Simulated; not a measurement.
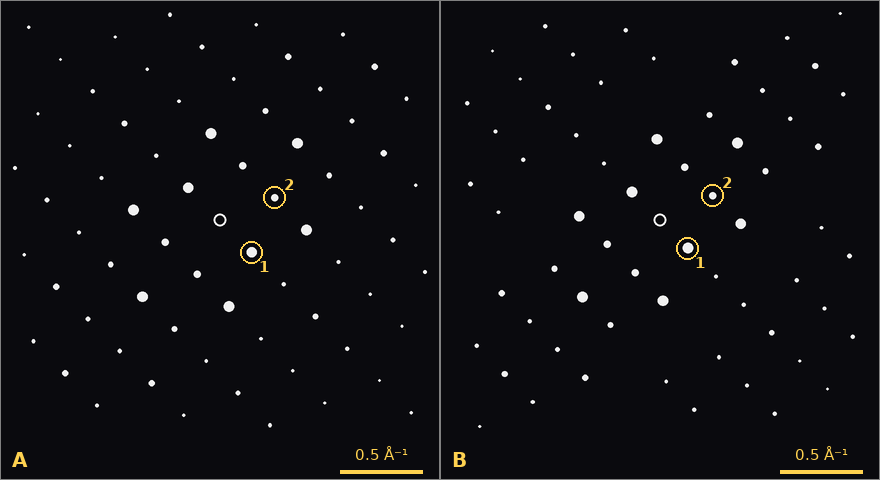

Kinematic electron diffraction patterns (120 kV, B = 0.5 Å², same scale) along [111] of the run's own cell, for the start and the end of one relaxation of Al2O5 with DFT PBEsol, scalar-relativistic, plane waves, PAW. k mesh 12×12×8. The start is a generated model structure, and the relaxation ends in the nearest stationary point of its symmetry, not necessarily the ground state. Spot 1 is -1 -1 2 and spot 2 is 0 -1 1 in both.

Start structure:

```
Al O
1.0
     5.07829   -1.49814   -0.14427
     5.07829    1.49814   -0.14427
    -4.65661    0.00000    5.52361
Al O
2 5
Direct
  0.38910 0.38910 0.67418
  0.61090 0.61090 0.32582
  0.60925 0.60925 0.97934
  0.39075 0.39075 0.02066
  0.00000 0.00000 0.00000
  0.14415 0.14415 0.48461
  0.85585 0.85585 0.51539
```

Q: Which pattern belongs to the start structure, and which to the relaxed one?

A: A is the start: its cell gives d(1) = 3.606 Å, d(2) = 2.767 Å and an angle of 67.4°. B is the relaxed structure, with d(1) = 4.110 Å (+14.0 %), d(2) = 2.806 Å (+1.4 %) and 70.0°.

Q: Summarise the relaxation behind the change.

A: The volume changed by -2.9 % to 11.38 Å³ an atom; with the mean shift removed, the atoms moved by up to 0.20 Å relative to the cell; the space group stayed C2/m (No. 12); the free energy fell by 5.6 meV an atom. Relaxed cell: a = 5.183 Å, b = 5.183 Å, c = 8.272 Å, α = 136.69°, β = 136.69°, γ = 33.48°.

The PBEsol cell relaxation behind this (7 atoms in its input) took 6.7 min of wall time on 4 threads of Intel Xeon Platinum 8259CL (Skylake/Cascade Lake), with a peak memory of 0.87 GiB. Launch command: `dft run input.yaml --threads 4 --pin off --max-ram 12288MiB --backend cpu --events-out ev --progress --plain --runs-dir out`. The host was shared, so the time is rough. The program was a development build.
